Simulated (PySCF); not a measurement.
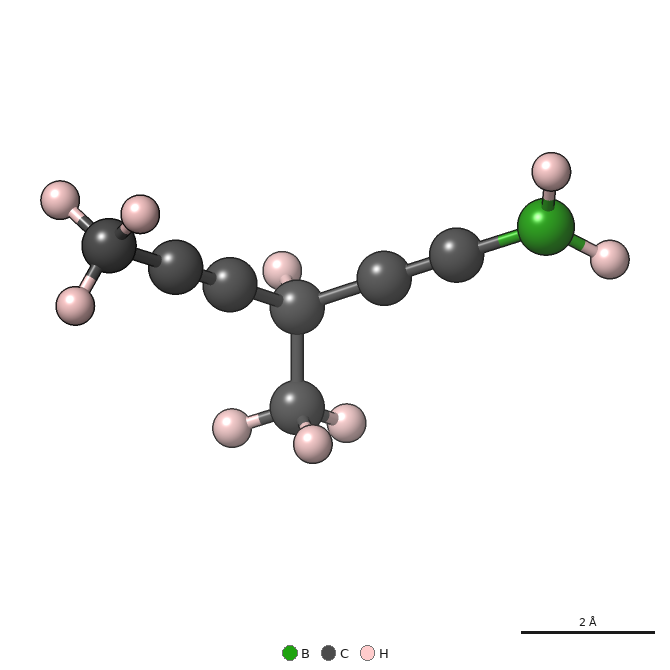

A ball-and-stick model of a molecule.

Computed geometry: GFN2-xTB optimisation. No frequency run is at hand to confirm it as a minimum.

Question: Give the formula.

Answer: C₇H₉B, 17 atoms: 7 carbon, 9 hydrogen and 1 boron.

Question: Count the bonded pairs by element.

Answer: 7 C–H, 6 C–C, 2 B–H, 1 C–B.

More results for the same structure follow; atom numbers are the same in all pictures, views and colours differ.

Geometry

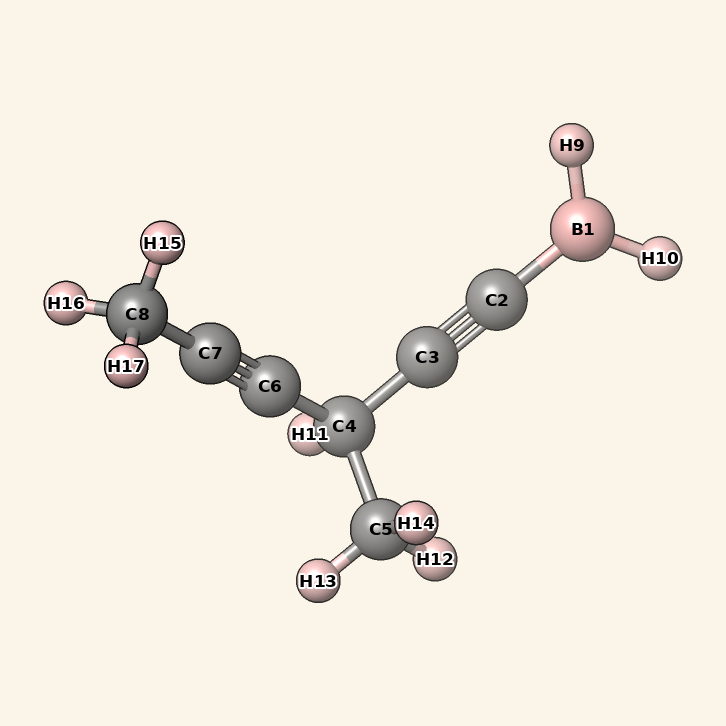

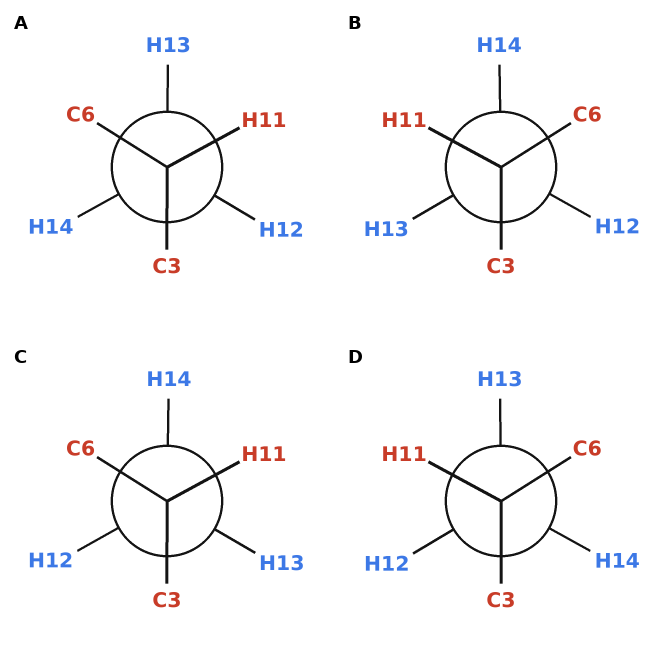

Distant atoms are faded towards the background colour. Bonds that would overlap in a projection are set slightly apart. No frequency run is at hand to confirm it as a minimum.

Question: Which Newman projection shows the view along C4–C5, with C4 in front?

Answer: A. The torsion angle C3–C4–C5–H12 is −59°, synclinal (gauche).

Spin–spin coupling

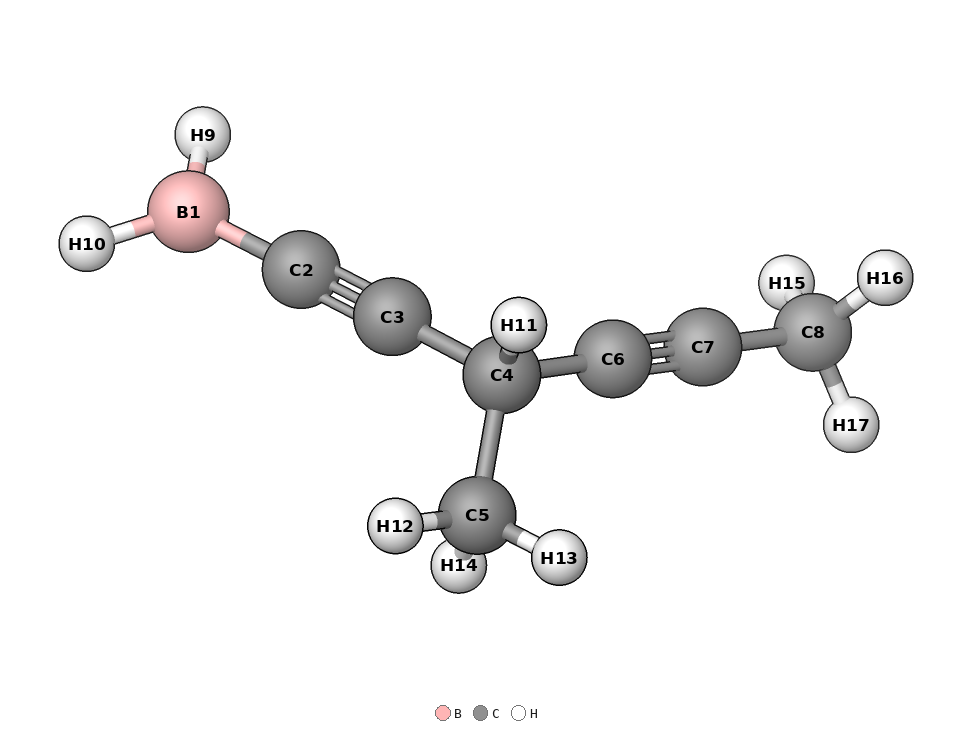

No frequency run is at hand to confirm it as a minimum. Level of theory: B3LYP/pcJ-1 indirect spin-spin coupling, non-relativistic, gas phase (PySCF 2.14.0). Isotopes: 11B, 13C, 1H.

Give the spin–spin coupling constants of these pairs, with the number of bonds between them: B1/C2, B1/H9, B1/H10, B1/C3, B1/C4.

```
   pair  bonds apart  J (Hz)
 B1, C2            1    95.1
 B1, H9            1   137.8
B1, H10            1   137.5
 B1, C3            2    18.6
 B1, C4            3     1.3
```

Quadrupole coupling

No frequency run is at hand to confirm it as a minimum. Electric field gradients from the ground-state density, B3LYP/pcJ-1 (PySCF 2.14.0), non-relativistic apart from any core potentials.

Give the largest field-gradient component, the quadrupole coupling constant and the asymmetry for 11B at B1 (Q = 40.59 mb).

| atom | V_zz (a.u.) | e²qQ/h (MHz) | η |
| --- | --- | --- | --- |
| B1 | 0.568 | 5.41 | 0.11 |

Dipole moment

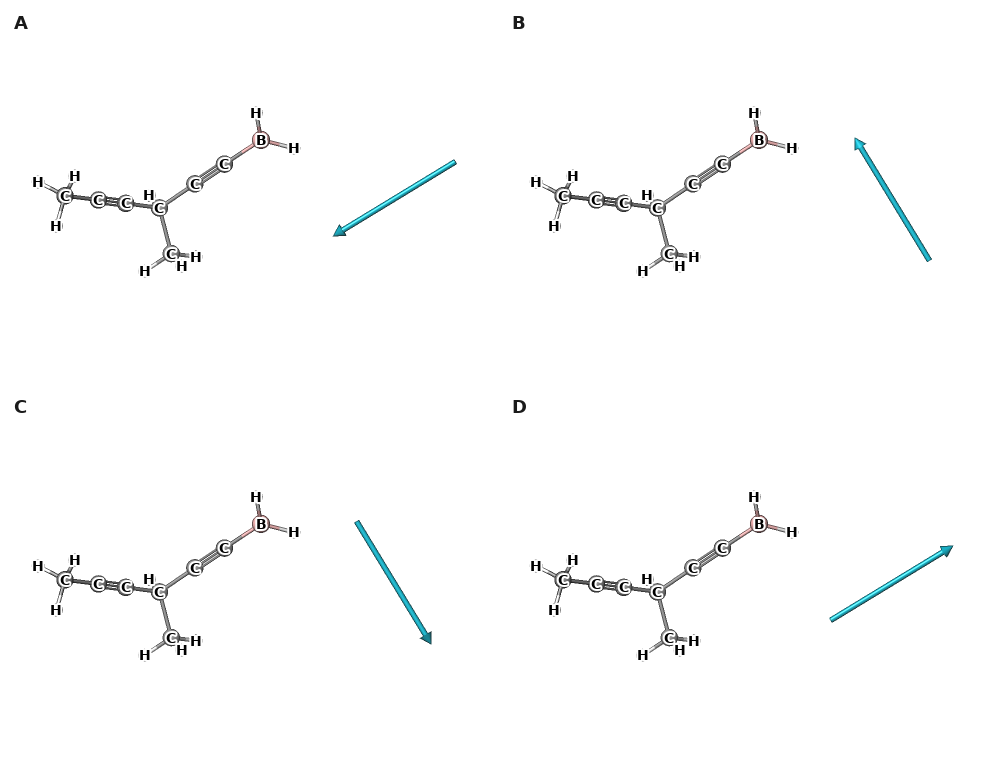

The same molecule four times, each with an arrow. No frequency run is at hand to confirm it as a minimum. Method: B3LYP/pcJ-1, gas phase (PySCF 2.14.0).

Question: Which arrow points along the dipole moment, from the negative to the positive end?

Answer: A. The dipole moment is 2.22 D.

The geometry is semi-empirical. Around B such bond lengths and angles can be off by a tenth of an ångström or more and by several degrees, and values that hang on the shape move with them.

Timing: the B3LYP/pcJ-1 indirect spin-spin coupling run behind this (17 atoms in its input) took 2.3 min of wall time on one thread (processor not recorded).
